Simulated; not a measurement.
# CH8BNSi: what the fields show

```csv
atom,x (Å),y (Å),z (Å)
C,-0.5367,2.0382,0.2899
N,-0.4401,0.5952,0.2628
B,0.5548,-0.1618,-0.3302
Si,0.4933,-2.1733,-0.2468
H,-1.4561,2.3845,-0.1918
H,0.3137,2.4600,-0.2443
H,-0.5261,2.4184,1.3157
H,-1.1999,0.1319,0.7393
H,1.4408,0.4277,-0.8870
H,0.4472,-2.7811,-1.6082
H,1.6946,-2.7339,0.4370
H,-0.7085,-2.6610,0.4975
```

Geometry: PBE0-D4/def2-TZVP.

Level of theory: RKS PBE0-D4/def2-TZVPP.

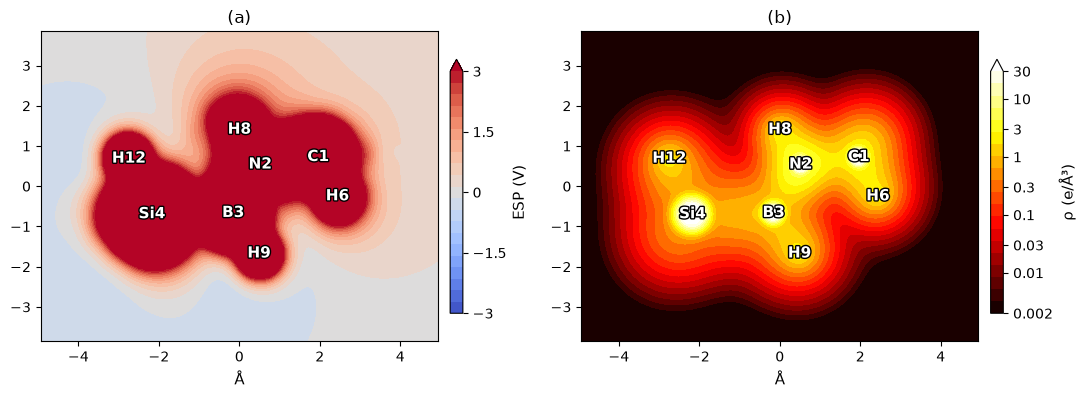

Figure 1. (a) electrostatic potential; (b) electron density on the plane of atoms C1, N2 and H8.

Question: Read the bonding off the picture.

Answer:
- The plane passes through C, N, B, Si and H nuclei.
- B–N (1.38 Å): ρ at the midpoint is about 2 e/Å³.
- C–N (1.45 Å): ρ at the midpoint is about 1.9 e/Å³.
- Si–B (2.01 Å): ρ is about 0.81 e/Å³ halfway.
- N–H (1.01 Å): ρ is about 3 e/Å³ halfway.
- C–H (1.09 Å): the density is about 2.1 e/Å³ at the midpoint.
- In this plane, outside the dense part of the molecule, the potential is most negative (−0.4 V) near H10, which lies off the plane.

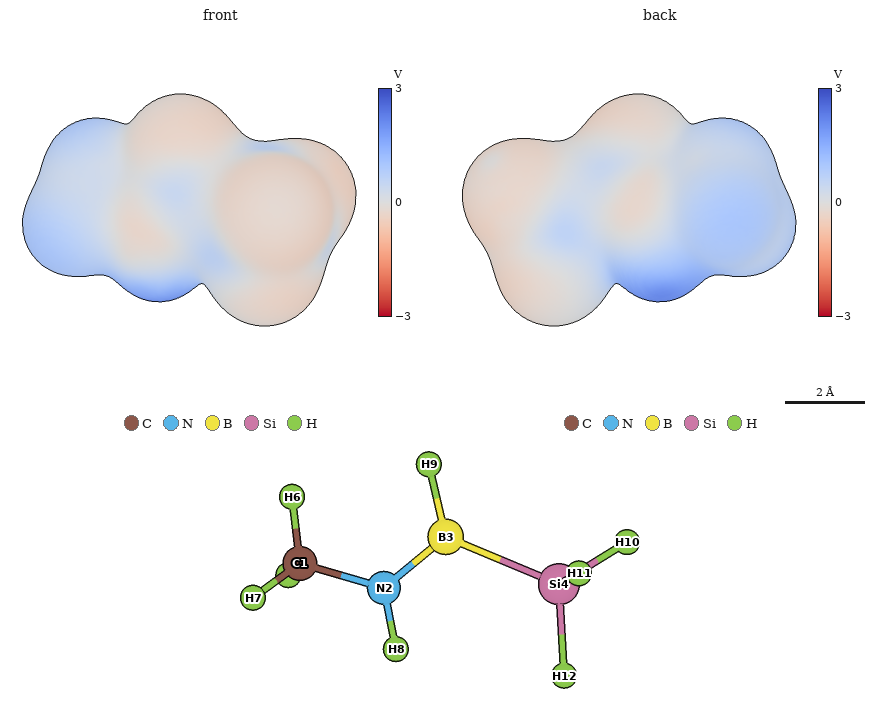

Figure 2. The electrostatic potential painted on the density surface at 0.002 e/bohr³, seen from the front and from behind; the colour scale runs from red (negative) to blue (positive). The bare structure is drawn below in the same view.

Question: Describe the electrostatic potential map.

Answer: The most negative region (about −0.4 V) lies over H9, H10 and H11, the most positive (about +2.0 V) over H8.

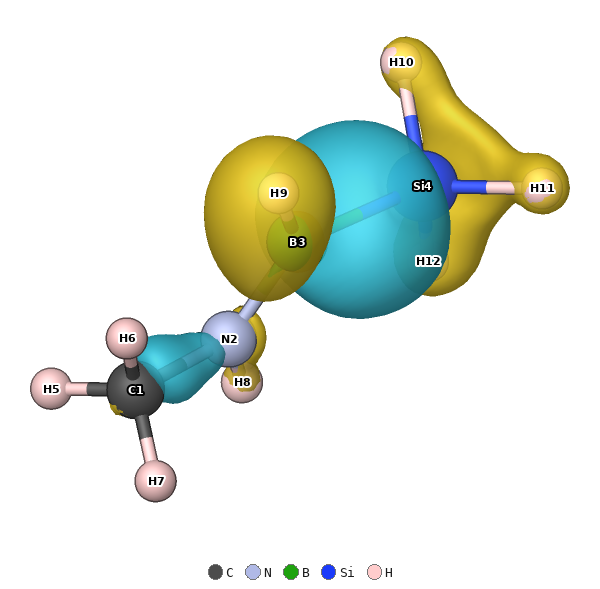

Figure 3. The HOMO at ±0.15 Å⁻³ᐟ² (yellow and cyan are the two phases), seen at an oblique angle.

Question: What is the character of this orbital?

Answer: Its weight (Hirshfeld) is mainly on Si4 (about 35 %), B3 (about 35 %) and H9 (about 10 %). Its energy is −7.82 eV.

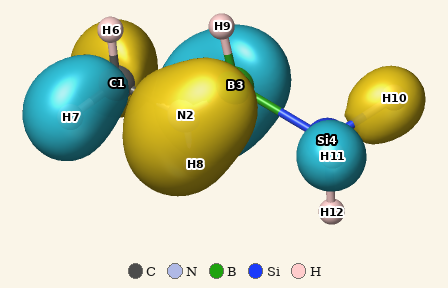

Figure 4. The HOMO−1 at ±0.08 Å⁻³ᐟ² (yellow and cyan are the two phases), seen at a tilt.

Question: What is the character of this orbital?

Answer: Its weight (Hirshfeld) is mainly on N2 (about 50 %), B3 (about 15 %) and C1 (about 10 %). Its energy is −8.11 eV.

Cost: the PBE0-D4/def2-TZVPP single point behind this (12 atoms in its input) took 4.3 s of wall time on 2 threads of Arm Neoverse V1. Launch command: `dft run in.yaml --threads 2 --pin off --events-out ev --progress --plain --max-ram 4352MiB`. The host was shared with other jobs. The program was a development build.
